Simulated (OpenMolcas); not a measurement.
# C3H8O2 (SMILES COCOC), step by step

Wanted: a single-point energy (HF/ANO-S-VDZP), then the energy (CASSCF(8,8)/ANO-S-VDZP), then a single-point energy (CASPT2(8,8)/ANO-S-VDZP) of C3H8O2. 

The results are computed with OpenMolcas 26.06.

## Step 1: The system as given

C3H8O2 has 13 atoms, charge 0, and is taken as a singlet. SMILES: `COCOC`. Geometry: relaxed at PBE0-D4/def2-TZVP.

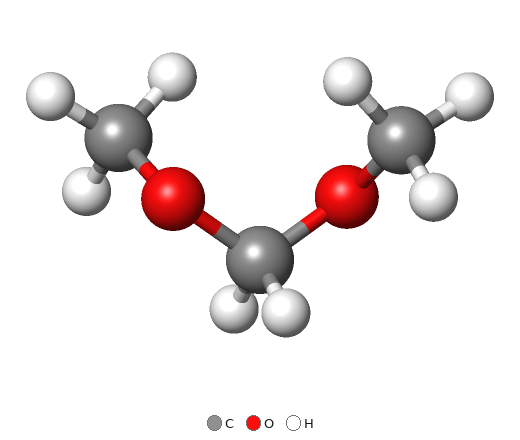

The structure, seen from a chosen angle (carbon grey, oxygen red, hydrogen white).

## Step 2: The energy at HF/ANO-S-VDZP (RICD fitting) (run 1)

Input file step1.input:

```
* C3H8O2 Hartree-Fock
>>> EXPORT MOLCAS_PRINT=2

&GATEWAY
  Coord
  13
  bohr
  C     -1.93583544    -1.49156083     2.55075232
  O      0.49548619    -0.48244708     2.15372086
  C      1.53332378    -1.16180362    -0.16516206
  O      0.29120680    -0.11772994    -2.23479011
  C      0.56011482     2.52599691    -2.39541684
  H     -2.53147712    -0.91727306     4.43632105
  H     -1.90389907    -3.56440142     2.45324245
  H     -3.29473750    -0.78688196     1.15972492
  H      1.43959336    -3.21518003    -0.44314078
  H      3.50770963    -0.53025715    -0.09316350
  H     -0.40477934     3.13184311    -4.11053227
  H      2.56114582     3.06211221    -2.51938287
  H     -0.27892358     3.48200936    -0.76439422
  Basis
  ANO-S-VDZP
  Group
  NoSym
  RICD

&SEWARD

&SCF
  PrOrbitals
  1 1
```

Started as:

```console
$ export MOLCAS_MEM=1860
$ pymolcas step1.input > step1.log
```

What it wrote:

```text
--- Start Module: gateway ---

                                              &GATEWAY

                       available to each process: 1.9 GB of memory, 1 thread

++    Symmetry information:
      ---------------------

                    Character Table for C1

                             E
                    a        1  x, y, xy, Rz, z, xz, Ry, yz, Rx, I
--

++    Basis set information:
      ----------------------

      Basis set label: C.ANO-S...3S2P1D.

      Electronic valence basis set:
      ------------------
      Associated Effective Charge   6.000000 au
      Associated Actual Charge      6.000000 au
      Nuclear Model: Point charge

      Shell  nPrim  nBasis  Cartesian Spherical Contaminant
         s      10       3        X
         p       6       2        X
         d       3       1                 X

      Basis set label: O.ANO-S...3S2P1D.

      Electronic valence basis set:
      ------------------
      Associated Effective Charge   8.000000 au
      Associated Actual Charge      8.000000 au
      Nuclear Model: Point charge

      Shell  nPrim  nBasis  Cartesian Spherical Contaminant
[... 209 lines left out ...]
      Nuclear repulsion energy =  199.37863907
[... 43 lines left out ...]
++ Convergence information
                                   SCF        iterations: Energy and convergence statistics
[... 15 lines left out ...]
       Convergence after  11 Iterations
[... 3 lines left out ...]
 *                                             SCF/KS-DFT Program, Final results                                             *
 *                                                       Final Results                                                       *
[... 113 lines left out ...]
++    Molecular properties:
      ---------------------

      Charge (e):
                      =   -0.0000
      Dipole Moment (debye):
      Origin of the operator (angstrom)=    0.0944   -0.0728   -0.0090
                   X= -1.6914E-01               Y=  1.2793E-01               Z=  1.8569E-02           Total=  2.1289E-01
      Quadrupole Moment (debye*angstrom):
      Origin of the operator (angstrom)=    0.0944   -0.0728   -0.0090
                  XX= -2.9817E+01              XY=  1.7493E-01              XZ= -2.6312E+00              YY= -2.9032E+01
                  YZ= -2.7563E+00              ZZ= -3.4671E+01
      In traceless form (debye*angstrom)
                  XX=  2.0343E+00              XY=  2.6239E-01              XZ= -3.9468E+00              YY=  3.2119E+00
                  YZ= -4.1344E+00              ZZ= -5.2462E+00
--

--- Stop Module: scf /rc=_RC_ALL_IS_WELL_ ---
--- Module scf spent 2 seconds ---

.##################.
.# Happy landing! #.
.##################.

    Timing: Wall=4.72 User=4.40 System=0.27
```

Wall time 5.1 s (1 thread of Intel Xeon Platinum 8488C (Sapphire Rapids), shared host); peak memory 0.082 GiB.

## Step 3: A single-point energy at CASSCF(8,8)/ANO-S-VDZP (RICD fitting) (run 2)

Input file step2.inp:

```
>>> EXPORT MOLCAS_PRINT=2

&GATEWAY
 Coord
 13
 bohr
 C     -1.93583544    -1.49156083     2.55075232
 O      0.49548619    -0.48244708     2.15372086
 C      1.53332378    -1.16180362    -0.16516206
 O      0.29120680    -0.11772994    -2.23479011
 C      0.56011482     2.52599691    -2.39541684
 H     -2.53147712    -0.91727306     4.43632105
 H     -1.90389907    -3.56440142     2.45324245
 H     -3.29473750    -0.78688196     1.15972492
 H      1.43959336    -3.21518003    -0.44314078
 H      3.50770963    -0.53025715    -0.09316350
 H     -0.40477934     3.13184311    -4.11053227
 H      2.56114582     3.06211221    -2.51938287
 H     -0.27892358     3.48200936    -0.76439422
 Basis=ANO-S-VDZP
 Group=NoSym
 RICD

&SEWARD

&RASSCF
 FileOrb=$CurrDir/step1.ScfOrb
 Spin=1
 Nactel=8 0 0
 Inactive=17
 Ras2=8
 OrbListing=Nothing
 OrbAppear=Compact
```

Started as:

```console
$ export MOLCAS_MEM=1860
$ pymolcas step2.inp > step2.log
```

What it wrote, shortened:

```text
--- Start Module: gateway ---
[...]
 ###    WARNING: Large orbital rotation.                                     ###
[... 7 lines left out ...]
      Convergence after 28 iterations
[...]
      printout of CI-coefficients larger than  0.05 for root  1
[... 1 line left out ...]
      conf/sym  11111111     Coeff  Weight
[... 8 lines left out ...]
      *                                                    Final results                                                     *
[... 6 lines left out ...]
      RASSCF energy for state  1                   -268.11229802
[... 12 lines left out ...]
::    RASSCF root number  1 Total energy:   -268.11229802
[...]
      Dipole Moment (debye):
[... 26 lines left out ...]
      Total       -0.1104  -0.4313   0.2321  -0.4313  -0.1104   0.1268   0.0929   0.1040   0.1019   0.1019
[...]
--- Stop Module: rasscf /rc=_RC_ALL_IS_WELL_ ---
[...]
```

Run time: 13 s. Hardware: 1 thread of Intel Xeon Platinum 8488C (Sapphire Rapids), shared host; peak memory 0.082 GiB.

## Step 4: The energy at CASPT2(8,8)/ANO-S-VDZP (RICD fitting, ipea shift 0.25 Eh, pt2 variant SS) (run 3)

Input file step3.inp:

```
>>> EXPORT MOLCAS_PRINT=2
&GATEWAY
Coord
13
bohr
C     -1.93583544    -1.49156083     2.55075232
O      0.49548619    -0.48244708     2.15372086
C      1.53332378    -1.16180362    -0.16516206
O      0.29120680    -0.11772994    -2.23479011
C      0.56011482     2.52599691    -2.39541684
H     -2.53147712    -0.91727306     4.43632105
H     -1.90389907    -3.56440142     2.45324245
H     -3.29473750    -0.78688196     1.15972492
H      1.43959336    -3.21518003    -0.44314078
H      3.50770963    -0.53025715    -0.09316350
H     -0.40477934     3.13184311    -4.11053227
H      2.56114582     3.06211221    -2.51938287
H     -0.27892358     3.48200936    -0.76439422
Basis = ANO-S-VDZP
Group = NoSym
RICD
&SEWARD
&RASSCF
FileOrb = $CurrDir/step2.RasOrb
Spin = 1
Nactel = 8 0 0
Inactive = 17
Ras2 = 8
OrbListing = Nothing
OrbAppear = Compact
&CASPT2
Imaginary = 0.2
```

Started as:

```console
$ export MOLCAS_MEM=1860
$ pymolcas step3.inp > step3.log
```

What it wrote, shortened:

```text
--- Start Module: gateway ---
[...]
      Natural orbitals and occupation numbers for root  1
[... 6 lines left out ...]
++    Final optimization conditions:
[... 13 lines left out ...]
      Final state energy(ies):
[...]
      E2 (Variational):          -0.7015096711
      Total energy:            -268.8138077026
[...]
      Reference weight:           0.82703
[...]
::    CASPT2 Root  1     Total energy:   -268.81380770
[...]
--- Stop Module: caspt2 /rc=_RC_ALL_IS_WELL_ ---
[...]
```

Run time: 12 s. Hardware: 1 thread of Intel Xeon Platinum 8488C (Sapphire Rapids), shared host; peak memory 0.094 GiB.

## Step 5: Outcome

| quantity | value |
| --- | --- |
| run 1, HF/ANO-S-VDZP: total energy | -268.01833 Eh |
| run 1, HF/ANO-S-VDZP: dipole moment | 0.21 D |
| run 1, HF/ANO-S-VDZP: HOMO energy | -12.12 eV |
| run 1, HF/ANO-S-VDZP: LUMO energy | 3.30 eV |
| run 1, HF/ANO-S-VDZP: HOMO–LUMO gap | 15.41 eV |
| run 2, CASSCF(8,8)/ANO-S-VDZP: total energy | -268.11230 Eh |
| run 2, CASSCF(8,8)/ANO-S-VDZP: dipole moment (CASSCF density) | 0.13 D |
| run 3, CASPT2(8,8)/ANO-S-VDZP: total energy | -268.81381 Eh |
| run 3, CASPT2(8,8)/ANO-S-VDZP: dipole moment (CASSCF density) | 0.13 D |
